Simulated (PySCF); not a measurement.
# Al₃H₁₂P₃ ((H2Al-mu-PH2)3): what the fields show

```xyz
18

Al    2.2187   -0.1656   -1.1686
H     3.5319    0.7064   -0.9470
H     2.0761   -1.3238   -2.2517
P     0.3224    1.3279   -1.4834
Al   -2.0227    0.6839   -1.3979
H    -2.8998    1.9798   -1.1041
H    -2.2777   -0.3231   -2.6038
P    -1.9385   -0.5735    0.6924
Al   -0.2068   -0.1116    2.3349
H     0.0264    1.4658    2.2884
H    -0.4402   -0.9451    3.6692
P     1.5880   -1.0767    1.0094
H     0.5028    2.4563   -0.6429
H     0.5170    1.9600   -2.7396
H    -3.2039   -0.4652    1.3242
H    -1.9482   -1.9660    0.4205
H     2.7564   -1.1456    1.8106
H     1.3418   -2.4669    0.8669
```

Geometry: PBE0-D3(BJ)/def2-SVP.

All numbers below come from PBE0/pcSseg-1 Al:pcSseg-2, SCF density, gas phase, non-relativistic (PySCF).

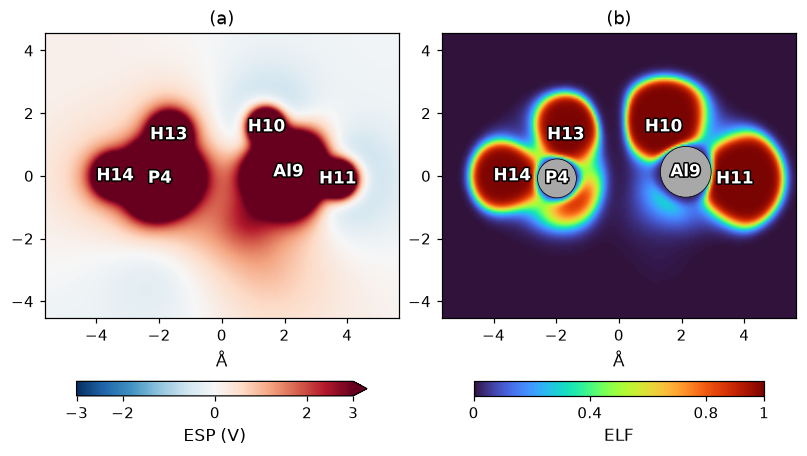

Figure 1. (a) molecular electrostatic potential; (b) electron localisation function on the plane of atoms H13, P4 and H14. Grey discs cover the atomic cores in the ELF map.

What do the fields say about this system?

The plane passes through P, Al and H nuclei. P–H (1.42 Å): the ELF climbs to about 1 towards the hydrogen, as it does in any bond to H. Al–H (1.59 Å): the ELF climbs to about 1 towards the hydrogen. In this plane, outside the dense part of the molecule, the potential is most negative (−0.6 V) near H10.

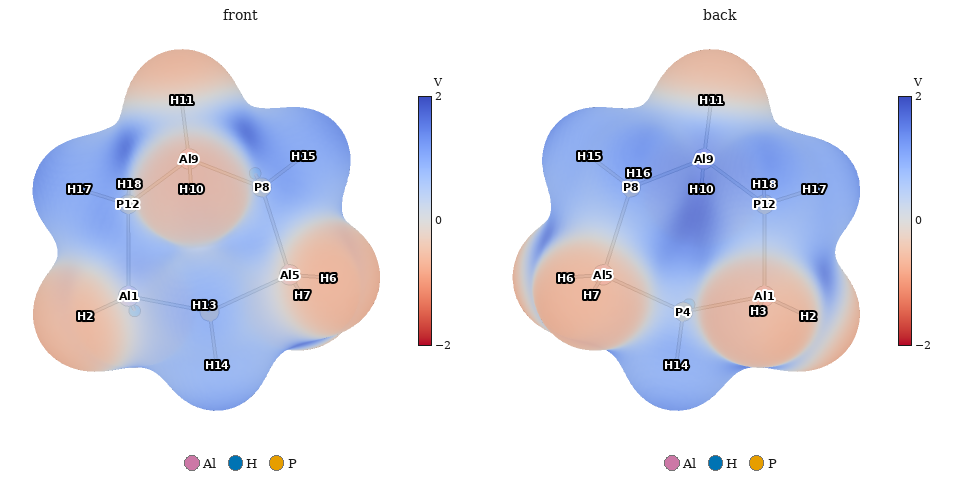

Figure 2. The electrostatic potential painted on the density surface at 0.002 e/bohr³, seen from the front and from behind; red is negative and blue positive.

Where is the surface potential most negative and most positive?

The most negative region (about −0.6 V) lies over H2, H3, H6 and H7, the most positive (about +1.5 V) over Al1, P8, Al9 and P12.

How polar is the molecule by this calculation?

Its dipole moment is 1.21 D.

Timing: the PBE0/pcSseg-1 Al:pcSseg-2 NMR shielding run behind this (18 atoms in its input) took 51 s of wall time on one thread of Intel Xeon 6975P-C, with a peak memory of 1.3 GiB. The host was shared with other jobs.
